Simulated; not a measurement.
# AlSiH5O2: geometry relaxation

The run: geometry relaxation of AlSiH5O2. Method and program: RKS PBE0-D4/def2-SVP.

The input holds or restrains some coordinates. It belongs to a series of runs on one base structure; here: pulled along the bonds that form and break, towards end A. Figures and captions count atoms from 1; the log counts them from 0 in places.

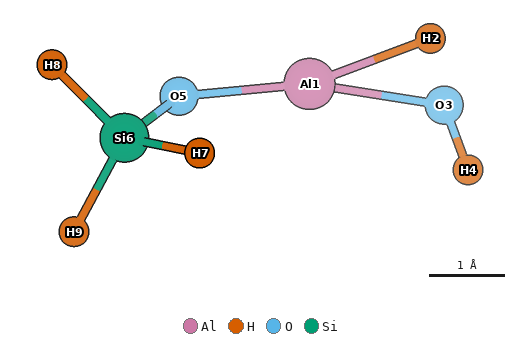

Fig. 1: The starting structure (ball-and-stick view, seen at a tilt; atoms are numbered from 1 in the order of the input). Sticks mark near contacts.

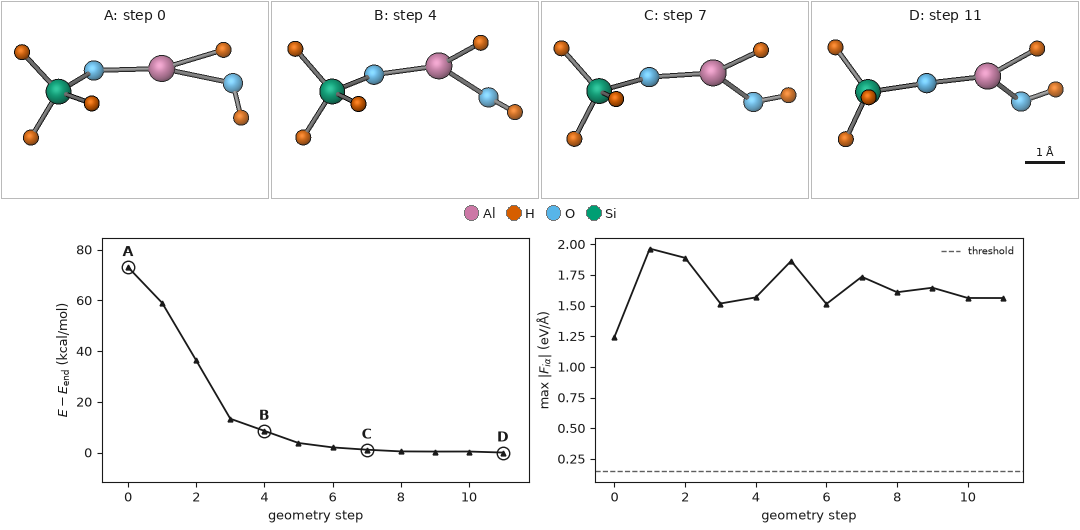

Fig. 2: Frames of the restrained relaxation (ball-and-stick view, seen at a tilt) above the curves, on which the letters mark them (the first geometry is step 0 here and step 1 in the log).

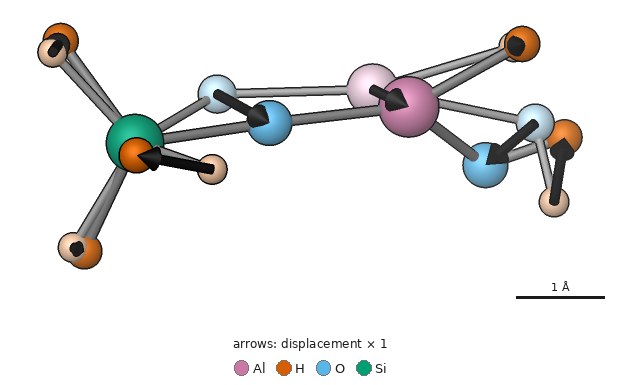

Fig. 3: Start (faint) and end (solid) with the displacements as black arrows, at true length (ball-and-stick view, seen at a tilt). The two geometries are laid on each other by the best rigid fit. H4 moves most after the best rigid fit: 1.08 Å. Largest moves by element: H 1.08 Å, O 1.06 Å, Al 0.59 Å, Si 0.08 Å. Among the contacts that change: Al1–O3 1.980 → 1.729 Å, Al1–H2 1.760 → 1.544 Å, Al1–O5 1.780 → 1.677 Å, O3–H4 1.010 → 0.961 Å. Among the angles that change: Al1–O5–Si6 125.0° → 176.4°, H2–Al1–O3 42.8° → 88.0°, O3–Al1–O5 159.9° → 131.4°. Over 11 geometry steps the energy falls by 73.1 kcal/mol. The largest force component goes from 1.2 to 1.6 eV/Å. (Atoms are counted from 1 in the order of the input.)

These pictures come from the run below.

## Input file
```yaml
crystal:
  periodic: [false, false, false]
  atoms:
    - { symbol: Al, position_ang: [0.0, 0.0, 0.0] }
    - { symbol: H, position_ang: [1.0658, 0.0, 1.4006] }
    - { symbol: O, position_ang: [1.9504, 0.0, 0.3409] }
    - { symbol: H, position_ang: [2.2503, -0.9519, 0.186] }
    - { symbol: O, position_ang: [-1.5415, 0.0, -0.89] }
    - { symbol: Si, position_ang: [-2.6907, -1.2238, -0.8267] }
    - { symbol: H, position_ang: [-2.2881, -2.2198, 0.162] }
    - { symbol: H, position_ang: [-3.9833, -0.6595, -0.4496] }
    - { symbol: H, position_ang: [-2.8007, -1.8572, -2.1376] }
basis:
  gaussian: { orbitals: def2-SVP }
hamiltonian:
  xc: pbe0
  dispersion: d4
relax:
  f_tol: 0.15
  max_steps: 25
  restrain:
    - { distance: [1, 2], at: 2.21, k: 30.0 }
    - { distance: [0, 1], at: 1.56, k: 30.0 }
    - { distance: [0, 2], at: 1.78, k: 30.0 }
```

Launch command:
```bash
dft run input.yaml --threads 2 --pin off --max-ram 3072MiB --backend cpu --events-out ev --progress --plain --runs-dir out
```

## Output
```
The last accepted step is kept in [file] (removed where the run ends without a failure and the disk answers)
Engine: dft, aarch64-unknown-linux-gnu
Functional definition: PBE0
  parameter a = 0.25
  parameter kappa = 0.804
  parameter beta = 0.06672455060314922
  exchange = (1 - a)*pbe_x(kappa = kappa, mu = beta*pi^2/3) + a*exact_x
  correlation = pbe_c(beta = beta)
889 factors; integrals over basis functions are off by at most 5.2e-4 eV
mean field evaluation 1: about -18622.3396 eV, gradient 6.9e1 eV
mean field evaluation 2: about -18587.8326 eV, gradient 1.4e2 eV
mean field evaluation 4: about -18631.0564 eV, gradient 4.2e0 eV
mean field evaluation 8: about -18631.0937 eV, gradient 3.0e-1 eV
mean field evaluation 16: about -18631.0940 eV, gradient 2.8e-5 eV
mean field -18631.09396913 eV, -684.6800747564 hartree, gradient 2.8e-5 eV, S^2 0.000000; 0 other end points of the search recorded, 0 dependent functions left out
the calculation of the forces begins
reference -18631.09400325 eV, -684.6800760105 hartree; 24, 24 occupied and 65, 65 virtual orbitals, 889 factors
relax step   1: F+E_penalty+E_count = -18631.21927928 eV  Δ(F+E_penalty+E_count) = +0.000e0 eV  max|allowed force component| = 1.244e0 eV/Å  E_restraint = 11.52357352 eV  max|allowed force component, restraints' pulls added| = 2.100e1 eV/Å  Δτ_max = 0.0000 Å  (26 SCF iters, accepted)
  distance H 1 - O 2 = 1.3804 Å
  distance Al 0 - H 1 = 1.7600 Å
  distance Al 0 - O 2 = 1.9800 Å
these checks for a lower state are left out or cut short: starts, cluster_reference, orbital_swaps, neighbouring_geometries, increment
889 factors; integrals over basis functions are off by at most 5.3e-4 eV
mean field -18631.70342985 eV, -684.7024720249 hartree, gradient 1.3e-5 eV, S^2 0.000000; 0 other end points of the search recorded, 0 dependent functions left out
[... from here on the field's lines of each further geometry are left out, up to the last ...]
relax step   2: F+E_penalty+E_count = -18631.82939160 eV  Δ(F+E_penalty+E_count) = -6.101e-1 eV  max|allowed force component| = 1.964e0 eV/Å  E_restraint = 4.11576981 eV  max|allowed force component, restraints' pulls added| = 1.358e1 eV/Å  Δτ_max = 0.1949 Å  (34 SCF iters, accepted)
relax step   3: F+E_penalty+E_count = -18632.81330157 eV  Δ(F+E_penalty+E_count) = -9.839e-1 eV  max|allowed force component| = 1.889e0 eV/Å  E_restraint = 0.56319470 eV  max|allowed force component, restraints' pulls added| = 5.641e0 eV/Å  Δτ_max = 0.1949 Å  (29 SCF iters, accepted)
relax step   4: F+E_penalty+E_count = -18633.80957211 eV  Δ(F+E_penalty+E_count) = -9.963e-1 eV  max|allowed force component| = 1.516e0 eV/Å  E_restraint = 0.03943905 eV  max|allowed force component, restraints' pulls added| = 1.479e0 eV/Å  Δτ_max = 0.1949 Å  (28 SCF iters, accepted)
relax step   5: F+E_penalty+E_count = -18634.01711691 eV  Δ(F+E_penalty+E_count) = -2.075e-1 eV  max|allowed force component| = 1.566e0 eV/Å  E_restraint = 0.06357137 eV  max|allowed force component, restraints' pulls added| = 9.526e-1 eV/Å  Δτ_max = 0.2000 Å  (28 SCF iters, accepted)
relax step   6: F+E_penalty+E_count = -18634.22424272 eV  Δ(F+E_penalty+E_count) = -2.071e-1 eV  max|allowed force component| = 1.863e0 eV/Å  E_restraint = 0.14901754 eV  max|allowed force component, restraints' pulls added| = 1.042e0 eV/Å  Δτ_max = 0.1951 Å  (27 SCF iters, accepted)
relax step   7: F+E_penalty+E_count = -18634.29972087 eV  Δ(F+E_penalty+E_count) = -7.548e-2 eV  max|allowed force component| = 1.513e0 eV/Å  E_restraint = 0.11428445 eV  max|allowed force component, restraints' pulls added| = 2.769e-1 eV/Å  Δτ_max = 0.2000 Å  (27 SCF iters, accepted)
relax step   8: F+E_penalty+E_count = -18634.33915800 eV  Δ(F+E_penalty+E_count) = -3.944e-2 eV  max|allowed force component| = 1.734e0 eV/Å  E_restraint = 0.11112657 eV  max|allowed force component, restraints' pulls added| = 5.061e-1 eV/Å  Δτ_max = 0.1997 Å  (27 SCF iters, accepted)
relax step   9: F+E_penalty+E_count = -18634.36810034 eV  Δ(F+E_penalty+E_count) = -2.894e-2 eV  max|allowed force component| = 1.608e0 eV/Å  E_restraint = 0.10926382 eV  max|allowed force component, restraints' pulls added| = 1.130e-1 eV/Å  Δτ_max = 0.2000 Å  (26 SCF iters, accepted)
relax step  10: F+E_penalty+E_count = -18634.37089929 eV  Δ(F+E_penalty+E_count) = -2.799e-3 eV  max|allowed force component| = 1.645e0 eV/Å  E_restraint = 0.10246534 eV  max|allowed force component, restraints' pulls added| = 3.310e-1 eV/Å  Δτ_max = 0.1923 Å  (25 SCF iters, accepted)
relax step  11: F+E_penalty+E_count = -18634.37018198 eV  Δ(F+E_penalty+E_count) = +7.173e-4 eV  max|allowed force component| = 1.562e0 eV/Å  E_restraint = 0.10020517 eV  max|allowed force component, restraints' pulls added| = 2.211e-1 eV/Å  Δτ_max = 0.0310 Å  (23 SCF iters, accepted)
the calculation of the forces begins
reference -18634.25892902 eV, -684.7963848872 hartree; 24, 24 occupied and 65, 65 virtual orbitals, 889 factors
relax step  12: F+E_penalty+E_count = -18634.38799334 eV  Δ(F+E_penalty+E_count) = -1.781e-2 eV  max|allowed force component| = 1.561e0 eV/Å  E_restraint = 0.10912615 eV  max|allowed force component, restraints' pulls added| = 1.336e-2 eV/Å  Δτ_max = 0.0939 Å  (24 SCF iters, accepted)
  distance H 1 - O 2 = 2.2761 Å
  distance Al 0 - H 1 = 1.5438 Å
  distance Al 0 - O 2 = 1.7285 Å
889 factors; integrals over basis functions are off by at most 6.1e-4 eV
mean field evaluation 96: about -18634.2589 eV, gradient 9.4e-2 eV
mean field -18634.25889740 eV, -684.7963837252 hartree, gradient 3.4e-5 eV, S^2 0.000000; 1 other end points of the search recorded, 0 dependent functions left out
the calculation of the forces begins
reference -18634.25892902 eV, -684.7963848872 hartree; 24, 24 occupied and 65, 65 virtual orbitals, 889 factors
Total energy: -18634.38802496 eV, -684.8011290755 hartree
Atom 0 at     0.279210    -0.403545     0.326073 Å, force     1.561099     0.368807    -0.305731 eV/Å
Atom 1 at     1.030086    -0.183722     1.656948 Å, force    -0.872090    -0.168719     1.447415 eV/Å
Atom 2 at     1.762427    -0.065941    -0.494860 Å, force    -0.690406    -0.199941    -1.135976 eV/Å
Atom 3 at     2.437481     0.110251     0.165613 Å, force     0.002176     0.003805    -0.006498 eV/Å
Atom 4 at    -1.243698    -0.798447    -0.253767 Å, force    -0.007195    -0.009318     0.007189 eV/Å
Atom 5 at    -2.732590    -1.280933    -0.783636 Å, force     0.013357     0.000931    -0.007200 eV/Å
Atom 6 at    -3.257548    -2.361183     0.104328 Å, force    -0.006855     0.000007    -0.001804 eV/Å
Atom 7 at    -3.677344    -0.125241    -0.756311 Å, force     0.000941     0.000821    -0.000751 eV/Å
Atom 8 at    -2.635825    -1.803440    -2.178787 Å, force    -0.001027     0.003608     0.003358 eV/Å
Dipole moment:    -0.188572    -0.047093     0.195032 e Å
```

## Trajectory as extended XYZ (Å, eV, eV/Å), 12 frames, from step=1 to step=12
```
9
Properties=species:S:1:pos:R:3:forces:R:3 step=1 energy=-18631.21928
Al    0.0000    0.0000    0.0000   -0.4906   0.3678   0.5851
H     1.0658    0.0000    1.4006    0.1223  -0.2087  -0.4023
O     1.9504    0.0000    0.3409   -0.7146  -1.1919  -0.8617
H     2.2503   -0.9519    0.1860   -0.2094   1.2204   0.4624
O    -1.5415    0.0000   -0.8900    1.2442  -0.4511   0.3299
Si   -2.6907   -1.2238   -0.8267    0.5650   1.0091  -0.2015
H    -2.2881   -2.2198    0.1620    0.1340  -0.5867   0.4781
H    -3.9833   -0.6595   -0.4496   -0.5733   0.1984   0.1720
H    -2.8007   -1.8572   -2.1376   -0.0777  -0.3574  -0.5621
9
Properties=species:S:1:pos:R:3:forces:R:3 step=2 energy=-18631.82939
Al    0.0620    0.0056    0.0495    1.1204   0.1506   0.7425
H     0.9001    0.0006    1.5033   -1.8073   0.0433   0.4868
O     1.9884    0.0018    0.1685   -1.2388  -1.2842  -1.9639
H     2.2595   -0.9577    0.1842   -0.1332   1.1846  -0.0705
O    -1.4939   -0.0105   -0.8684    1.7353  -0.4571   0.8457
Si   -2.6772   -1.2089   -0.8273    0.5219   0.6594  -0.0910
H    -2.2875   -2.2271    0.1669    0.0714  -0.3556   0.2863
H    -3.9884   -0.6555   -0.4473   -0.2725   0.2029   0.0938
H    -2.8007   -1.8605   -2.1437    0.0028  -0.1439  -0.3297
9
Properties=species:S:1:pos:R:3:forces:R:3 step=3 energy=-18632.81330
Al    0.1437    0.0026    0.0914    1.0773  -0.0407   0.1590
H     0.7364    0.0053    1.6089   -1.8842   0.0450   0.4481
O     2.0022   -0.0174   -0.0010   -1.8786  -0.4071  -1.8052
H     2.2578   -0.9405    0.1746    0.0854   0.3718  -0.0454
O    -1.4411   -0.0237   -0.8375    1.8885  -0.5065   1.1823
Si   -2.6621   -1.1960   -0.8269    0.6852   0.5245   0.0488
H    -2.2871   -2.2319    0.1713   -0.0014  -0.2194   0.1507
H    -3.9892   -0.6499   -0.4473   -0.0411   0.2133   0.0323
H    -2.7985   -1.8606   -2.1479    0.0688   0.0191  -0.1705
9
Properties=species:S:1:pos:R:3:forces:R:3 step=4 energy=-18633.80957
Al    0.1703   -0.0369    0.1276    0.8932   0.1976   0.1056
H     0.5809    0.0209    1.6492   -1.3986  -0.0361   0.6747
O     1.9119   -0.0407   -0.1721   -0.6453  -1.5164  -0.9944
H     2.2375   -0.9165    0.1711   -0.2251   1.3875  -0.4173
O    -1.3416   -0.0584   -0.7675    0.6008  -0.5898   0.5425
Si   -2.6062   -1.1816   -0.8091    0.4295   0.2947   0.0572
H    -2.2851   -2.2544    0.1837   -0.0275  -0.0706   0.0227
H    -3.9436   -0.6142   -0.4489    0.2025   0.1938   0.0105
H    -2.7619   -1.8303   -2.1483    0.1705   0.1394  -0.0015
9
Properties=species:S:1:pos:R:3:forces:R:3 step=5 energy=-18634.01712
Al    0.1485    0.0587    0.1180    1.5661  -1.0462   0.1469
H     0.5570   -0.1095    1.6080   -1.2773   0.2386   1.0424
O     1.8520   -0.0813   -0.2524   -0.6501  -0.0346  -1.3489
H     2.3458   -0.7603    0.2331   -0.3406   0.4866  -0.0849
O    -1.3213   -0.1701   -0.7458    0.8145   0.3050   0.3558
Si   -2.6047   -1.2183   -0.7822   -0.2158   0.0357  -0.1385
H    -2.4195   -2.3233    0.2129    0.0180   0.0386  -0.0135
H    -3.8722   -0.4890   -0.4600    0.0758  -0.0368  -0.0077
H    -2.7234   -1.8190   -2.1461    0.0094   0.0131   0.0485
9
Properties=species:S:1:pos:R:3:forces:R:3 step=6 energy=-18634.22424
Al    0.1543   -0.0801    0.1354    1.8633  -0.3159   0.2433
H     0.5828   -0.1767    1.6128   -1.1454  -0.0055   1.1938
O     1.8280   -0.0638   -0.3126    0.1515  -0.6104  -0.7473
H     2.4263   -0.5866    0.2709   -0.8765   0.8329  -0.6116
O    -1.2955   -0.2312   -0.7209    0.1170   0.0698   0.0043
Si   -2.6299   -1.2134   -0.7912   -0.1604   0.0093   0.0079
H    -2.5097   -2.3075    0.2305   -0.0171   0.0476  -0.0662
H    -3.8652   -0.4187   -0.4922    0.0940  -0.0694  -0.0702
H    -2.7290   -1.8342   -2.1471   -0.0266   0.0414   0.0460
9
Properties=species:S:1:pos:R:3:forces:R:3 step=7 energy=-18634.29972
Al    0.1845   -0.1764    0.1800    1.5126  -0.0281  -0.0922
H     0.7319   -0.2153    1.6224   -1.1021  -0.0829   1.2801
O     1.8192   -0.1031   -0.3766   -0.6783  -0.0021  -1.4861
H     2.4381   -0.3886    0.2961    0.0362   0.0861   0.1807
O    -1.2994   -0.2902   -0.6356    0.2769   0.0081   0.1653
Si   -2.6669   -1.2145   -0.7940   -0.0570  -0.0319  -0.0050
H    -2.6468   -2.3108    0.2296   -0.0390   0.0317  -0.0406
H    -3.8876   -0.3776   -0.5845    0.0592  -0.0166  -0.0222
H    -2.7107   -1.8357   -2.1518   -0.0086   0.0357   0.0201
9
Properties=species:S:1:pos:R:3:forces:R:3 step=8 energy=-18634.33916
Al    0.2044   -0.2459    0.2281    1.7345   0.0717  -0.2220
H     0.8469   -0.2733    1.6335   -1.0449  -0.0954   1.3291
O     1.7997   -0.1271   -0.4313   -0.2807  -0.0220  -0.7943
H     2.4453   -0.1891    0.2909   -0.3736   0.0723  -0.3787
O    -1.2830   -0.3806   -0.5529   -0.0536  -0.1011   0.1011
Si   -2.6902   -1.2260   -0.7943   -0.0222   0.0338   0.0144
H    -2.8068   -2.3162    0.2296   -0.0119   0.0463  -0.0542
H    -3.8649   -0.3113   -0.6639    0.0506  -0.0225  -0.0102
H    -2.6893   -1.8427   -2.1539    0.0018   0.0169   0.0147
9
Properties=species:S:1:pos:R:3:forces:R:3 step=9 energy=-18634.36810
Al    0.2500   -0.3131    0.2523    1.6084   0.2124  -0.1528
H     0.9288   -0.2452    1.6387   -0.9722  -0.1380   1.3642
O     1.8121   -0.0960   -0.4534   -0.5681  -0.0635  -1.1402
H     2.4536   -0.0556    0.2626   -0.0388   0.0166  -0.0621
O    -1.2643   -0.5420   -0.4364   -0.1130  -0.0896  -0.0128
Si   -2.7210   -1.2496   -0.7914    0.0672   0.0400   0.0330
H    -2.9980   -2.3447    0.1905   -0.0166   0.0206  -0.0290
H    -3.8139   -0.2349   -0.7118    0.0320  -0.0079  -0.0024
H    -2.6852   -1.8311   -2.1655    0.0011   0.0096   0.0020
9
Properties=species:S:1:pos:R:3:forces:R:3 step=10 energy=-18634.37090
Al    0.2769   -0.3765    0.2855    1.6452   0.3778  -0.2115
H     1.0010   -0.2187    1.6469   -0.9427  -0.1987   1.3316
O     1.8001   -0.0579   -0.4806   -0.6681  -0.1604  -0.9818
H     2.4537    0.0571    0.2194   -0.1234  -0.0118  -0.1423
O    -1.2548   -0.6992   -0.3259    0.1668  -0.0293   0.0630
Si   -2.7319   -1.2748   -0.7834   -0.2536  -0.0018   0.0183
H    -3.1827   -2.3655    0.1519    0.0820   0.1468  -0.1278
H    -3.7358   -0.1610   -0.7544    0.0785  -0.0948   0.0240
H    -2.6642   -1.8157   -2.1738    0.0154  -0.0277   0.0264
9
Properties=species:S:1:pos:R:3:forces:R:3 step=11 energy=-18634.37018
Al    0.2787   -0.3871    0.3004    1.5615   0.3644  -0.3136
H     1.0141   -0.2165    1.6510   -0.9209  -0.1958   1.3844
O     1.7901   -0.0591   -0.4830   -0.6832  -0.1616  -1.0108
H     2.4488    0.0793    0.2063   -0.0868  -0.0156  -0.1051
O    -1.2499   -0.7256   -0.3127    0.0459  -0.0001   0.0129
Si   -2.7387   -1.2641   -0.7950    0.0020  -0.1397   0.1911
H    -3.1999   -2.3574    0.1274    0.0240   0.1234  -0.0684
H    -3.7287   -0.1405   -0.7385    0.0907  -0.0812  -0.0780
H    -2.6523   -1.8411   -2.1703   -0.0331   0.1062  -0.0124
9
Properties=species:S:1:pos:R:3:forces:R:3 step=12 energy=-18634.38799
Al    0.2792   -0.4035    0.3261    1.5611   0.3688  -0.3057
H     1.0301   -0.1837    1.6569   -0.8721  -0.1687   1.4474
O     1.7624   -0.0659   -0.4949   -0.6904  -0.1999  -1.1360
H     2.4375    0.1103    0.1656    0.0022   0.0038  -0.0065
O    -1.2437   -0.7984   -0.2538   -0.0072  -0.0093   0.0072
Si   -2.7326   -1.2809   -0.7836    0.0134   0.0009  -0.0072
H    -3.2575   -2.3612    0.1043   -0.0069   0.0000  -0.0018
H    -3.6773   -0.1252   -0.7563    0.0009   0.0008  -0.0008
H    -2.6358   -1.8034   -2.1788   -0.0010   0.0036   0.0034
```

## Summary

```csv
quantity,value
outcome,converged under the restraints of the input
total energy,−18634.3880 eV
mean-field energy,−18634.2589 eV
"largest force (length of the vector) at the end, held atoms and coordinates included",1.698 eV/Å
hardware,"2 threads of Arm Neoverse V2, 24 GiB of memory available, shared host"
wall time,21 s (CPU time 41 s)
peak memory,0.17 GiB
```
